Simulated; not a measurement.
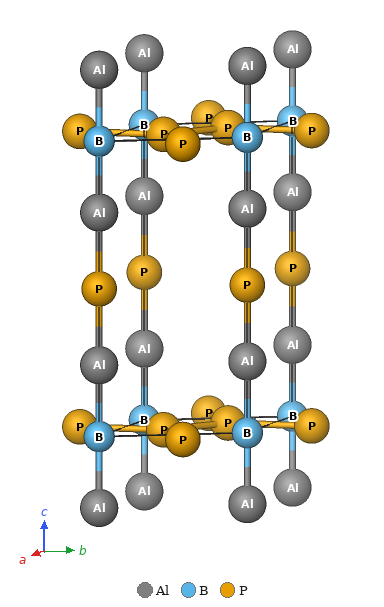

Ball-and-stick representation of a periodic structure, projected slightly off an axis. The parallelepiped is the conventional unit cell. The first bonded neighbours in the surrounding cells are also shown. Cell: a = 4.25 Å, b = 4.25 Å, c = 8.33 Å, α = 90.00°, β = 90.00°, γ = 120.00°.

The initial geometry was a random cell made by a generator, so it need not be a real form of the compound. Earlier steps of the study may have refined or changed the cell and positions. A calculation with the program used it as input.

**Describe the arrangement of the atoms.**

The stoichiometry is Al₂BP₃. Its lattice is primitive hexagonal, its space group P6/mmm (No. 191). Atoms per cell: 6 (2 Al, 1 B, 3 P). As the bonds are drawn, the neighbour counts come to Al 2, B 2 and P 2 to 3 (mean 2.7).

Theory: DFT PBE, scalar-relativistic, plane waves, PAW. Numerical settings: 420 eV cutoff, k-point mesh 12×12×6, Gaussian smearing of 0.1 eV, no spin polarisation.

**Is the electronic structure metallic or gapped?**

A metal: bands cross the Fermi level.

**Give the Bader charge of each element.**

Al +1.86 e; B -1.36 e; P -1.74 to -0.31 e.

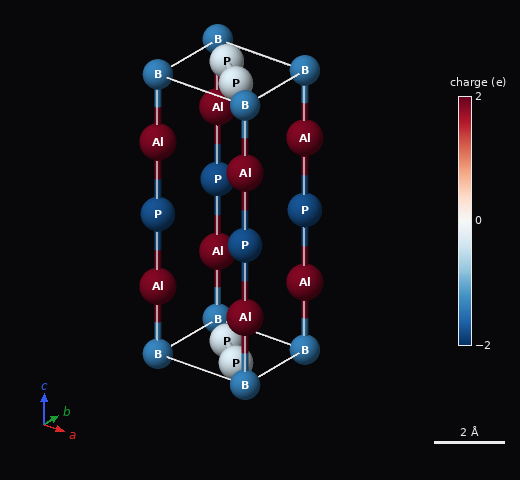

The atoms coloured by those charges. The run's cell of 6 atoms is drawn.

**Can this geometry be taken as optimised?**

Yes. All forces vanish to within 0.01 eV/Å. The pressure is 0.0 GPa, close to zero.

The PBE single point behind this (6 atoms in its input) took 4.6 min of wall time on one thread of Intel Xeon at 2.5 GHz (Skylake/Cascade Lake), with a peak memory of 0.59 GiB. The command was `dft run input.yaml --threads 1 --pin off --max-ram 2560MiB --backend cpu --events-out ev --progress --plain --runs-dir out`. The host was shared, and the program was a development build.
